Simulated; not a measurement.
# LiP: rigid scan of one bond length

How does the energy of LiP change as one bond is stretched? The task is a rigid scan of one bond length, for LiP.

Computed with an electronic-structure code through its Python package. Level of theory: r2SCAN/def2-SVP.

## (1) The structure

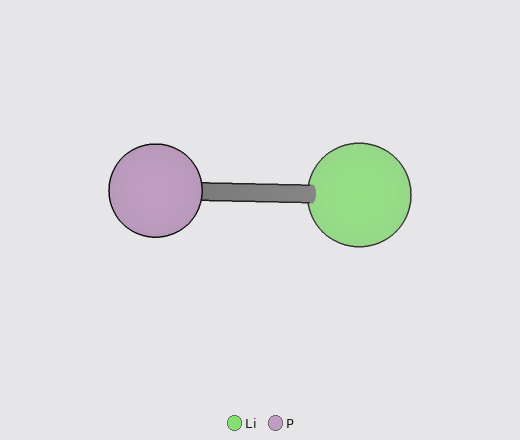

The starting structure, viewed from a chosen angle; lithium green, phosphorus pink.

The script holds or builds the structure itself.

## (2) The code

run_scan.py

```python
import dft as az
from ase.data import atomic_masses, atomic_numbers
import matplotlib.pyplot as plt
import numpy as np

mol = (
    az.Crystal.molecule()
    .atom("Li", (0.0, 0.0, 0.0))
    .atom("P", (0.0, 0.0, 2.35))
)

symbols = [site.symbol for site in mol.cartesian_sites]
start = np.array([site.position_ang for site in mol.cartesian_sites])
axis = (start[1] - start[0]) / np.linalg.norm(start[1] - start[0])
moving = [1]
lengths, energies = [2.068, 2.162, 2.256, 2.35, 2.444, 2.538, 2.632, 2.773], []
for length in lengths:
    xyz = start.copy()
    xyz[moving] += (length - np.linalg.norm(start[1] - start[0])) * axis
    point = az.Crystal.molecule()
    for symbol, place in zip(symbols, xyz):
        point = point.atom(symbol, place.tolist())
    job = (
        point.calculation()
        .basis(gaussian="def2-SVP")
        .functional("r2SCAN")
        .spin("collinear", total=2)
    )
    r = job.run(threads=1, backend="cpu").report
    energies.append(r["free_energy_ev"])
    print(f"r = {length:6.3f} A  E = {energies[-1]:.5f} eV  <S^2> = {abs(r['mean_field']['state']['spin_squared']):.3f}")

fit = np.polynomial.Polynomial.fit(lengths, np.array(energies) - min(energies), 4).convert()
roots = [r.real for r in fit.deriv().roots() if abs(r.imag) < 1e-9 and fit.deriv(2)(r.real) > 0]
r_e = min(roots, key=lambda r: abs(r - lengths[int(np.argmin(energies))]))
print(f"minimum of the fit at {r_e:.4f} A, force constant {fit.deriv(2)(r_e):.2f} eV/A^2")
m1, m2 = (atomic_masses[atomic_numbers[s]] for s in symbols)
mu = m1 * m2 / (m1 + m2)
print(f"harmonic wavenumber {521.4709 * np.sqrt(fit.deriv(2)(r_e) / mu):.0f} 1/cm, rotational constant {16.857629 / (mu * r_e ** 2):.4f} 1/cm")
plt.figure(figsize=(4.5, 3))
plt.plot(lengths, np.array(energies) - min(energies), "o-")
plt.xlabel("bond length (A)")
plt.ylabel("E - E(min) (eV)")
plt.tight_layout()
plt.savefig("scan.png", dpi=100)
```

## (3) The calls as engine input

The package turns the script's settings into the engine's input (first run):

```yaml
crystal:
  periodic: [false, false, false]
  atoms:
    - { symbol: Li, position_ang: [0.0, 0.0, 0.0] }
    - { symbol: P, position_ang: [0.0, 0.0, 2.068] }
basis:
  gaussian:
    orbitals: def2-SVP
hamiltonian:
  xc: r2scan
magnetization:
  spin_polarized: true
  initial_magnetization: 2.0
```

## (4) Launch

Command:

```sh
$ python run_scan.py
```

The program printed:

```text
r =  2.068 A  E = -9487.27158 eV  <S^2> = 2.005
r =  2.162 A  E = -9487.43470 eV  <S^2> = 2.005
r =  2.256 A  E = -9487.51825 eV  <S^2> = 2.007
r =  2.350 A  E = -9487.54390 eV  <S^2> = 2.008
r =  2.444 A  E = -9487.52765 eV  <S^2> = 2.012
r =  2.538 A  E = -9487.48140 eV  <S^2> = 2.018
r =  2.632 A  E = -9487.41411 eV  <S^2> = 2.028
r =  2.773 A  E = -9487.28842 eV  <S^2> = 2.055
minimum of the fit at 2.3546 A, force constant 4.68 eV/A^2
harmonic wavenumber 474 1/cm, rotational constant 0.5363 1/cm
```

Wall time 30 s (1 thread of Arm Neoverse V1, shared host); peak memory 0.23 GiB.

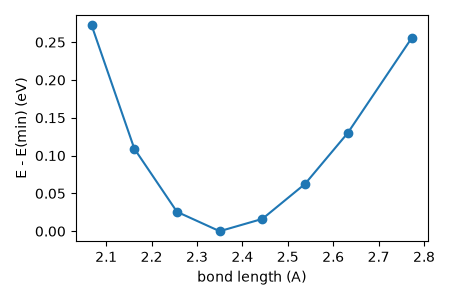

The script's own figure, scan.png.

## (5) Inputs of later runs

The engine's inputs for some of the other runs:

Run 5, against run 1:

```diff
@@ -5 +5 @@
-    - { symbol: P, position_ang: [0.0, 0.0, 2.068] }
+    - { symbol: P, position_ang: [0.0, 0.0, 2.444] }
```

Run 7, against run 1:

```diff
@@ -5 +5 @@
-    - { symbol: P, position_ang: [0.0, 0.0, 2.068] }
+    - { symbol: P, position_ang: [0.0, 0.0, 2.632] }
```

Run 8, against run 1:

```diff
@@ -5 +5 @@
-    - { symbol: P, position_ang: [0.0, 0.0, 2.068] }
+    - { symbol: P, position_ang: [0.0, 0.0, 2.773] }
```

## (6) Run by run

From the records of these 8 runs:

```
run  distance (Å)  energy from run 4 (eV)  <S²>  SCF cycles  CPU time (s)
  1          2.07                  0.2723  2.00          46           3.7
  2          2.16                  0.1092  2.01          43           3.5
  3          2.26                  0.0256  2.01          42           3.5
  4          2.35                  0.0000  2.01          46           3.6
  5          2.44                  0.0162  2.01          43           3.6
  6          2.54                  0.0625  2.02          35           3.2
  7          2.63                  0.1298  2.03          47           3.7
  8          2.77                  0.2555  2.05          47           3.8
```

## (7) Results

| quantity | value |
| --- | --- |
| bond length at the fit's minimum | 2.3546 Å |
| runs compared | 8 |
| range of energy | 0.272 eV |
| lowest point, distance (Å) | 2.35 |

In words: The lowest point is at 2.350 Å. At the shortest distance (2.07 Å) the energy is 0.27 eV higher, at the longest (2.77 Å) 0.26 eV. The basis set is modest, and single-reference methods fail as a bond breaks. The run takes the species as open-shell (spin multiplicity 3), which needn't be its ground state. The spin state was assumed, and another may lie lower.
